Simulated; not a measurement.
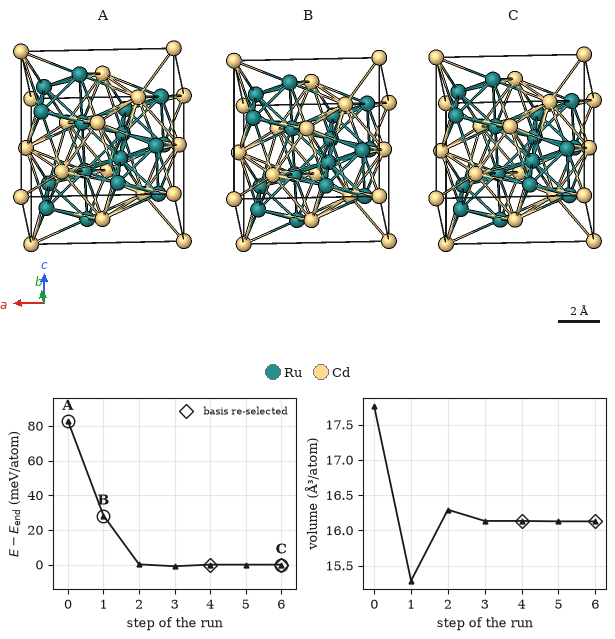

Frames of a relaxation of crystalline CdRu2 (a generated structure, set up in Fd-3m), marked on the history of the run. The picture is a ball-and-stick view of the conventional cell (4 times the calculation's cell), seen from a free direction. Lengths and directions refer to the drawn axes.

The start is a swapped structure.

These are results of an electronic-structure code, DFT, PAW plane waves, r2SCAN, not measurements. Set-up: plane-wave cutoff 500 eV; k-point mesh 6 × 6 × 6; occupations methfessel paxton; smearing width 0.0126 eV; no spin polarisation; cell and atoms relaxed; at most 80 steps.

Q: Describe the path.

A: After 4 accepted moves (6 points after the start) the energy has fallen by 82.8 meV per atom. All forces vanish by symmetry, so only the cell relaxes. The pressure goes from −14.81 to 0.00 GPa. At 2 points the geometry stayed and the basis and grid were re-selected for the new cell (energy shift of 0.9 meV per atom at most each time). No atom moves by more than 0.005 Å relative to the cell. Cell: a = b = c 7.525 → 7.288 Å (−3.2 %). Volume −9.2 %. Some distances before and after: Cd–Cd 3.259 → 3.156 Å, Cd–Ru 3.120 → 3.021 Å, Ru–Ru 2.661 → 2.577 Å. The space group stays Fd-3m (No. 227). The run took 71 s on 2 threads of Intel(R) Xeon(R) Platinum 8259CL CPU @ 2.50GHz (Skylake/Cascade Lake), with other jobs on the host, peak memory 0.82 GiB. From step 0 to 1: volume −13.9 %, energy −54.6 meV per atom. From step 1 to 6: volume +5.5 %, energy −28.3 meV per atom.
